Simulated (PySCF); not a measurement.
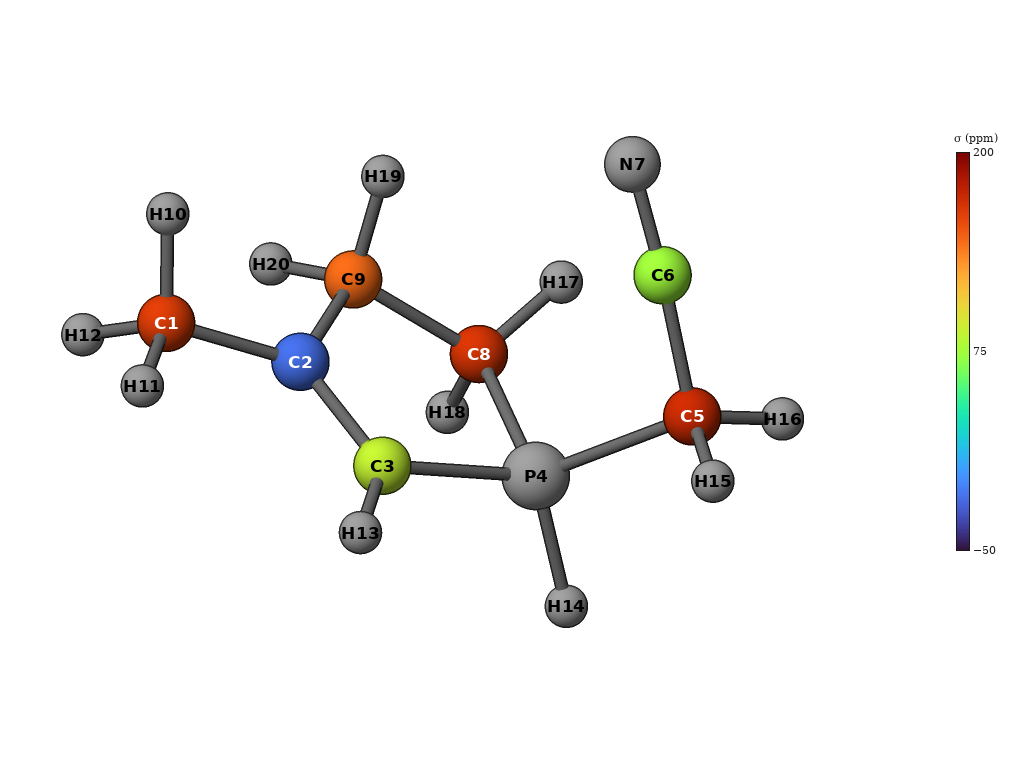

Atoms are coloured by their isotropic NMR shieldings (C only, the others grey). Charge +1, singlet. Computed geometry: GFN2-xTB optimisation. No frequency run is at hand to confirm it as a minimum. Properties computed with GIAO PBE0/pcSseg-1 NMR shielding, non-relativistic, gas phase (PySCF 2.14.0).

Give the isotropic NMR shieldings of the C atoms atom by atom.

```csv
atom,σ (ppm)
C1,161.5
C2,−16.7
C3,87.0
C5,170.6
C6,74.5
C8,165.3
C9,143.6
```

The geometry is semi-empirical. Around P such bond lengths and angles can be off by a tenth of an ångström or more and by several degrees, and values that hang on the shape move with them.

The PBE0/pcSseg-1 NMR shielding run behind this (20 atoms in its input) took 50 s on one thread of Arm Neoverse V1, with a peak memory of 1 GiB. The host was shared with other jobs.
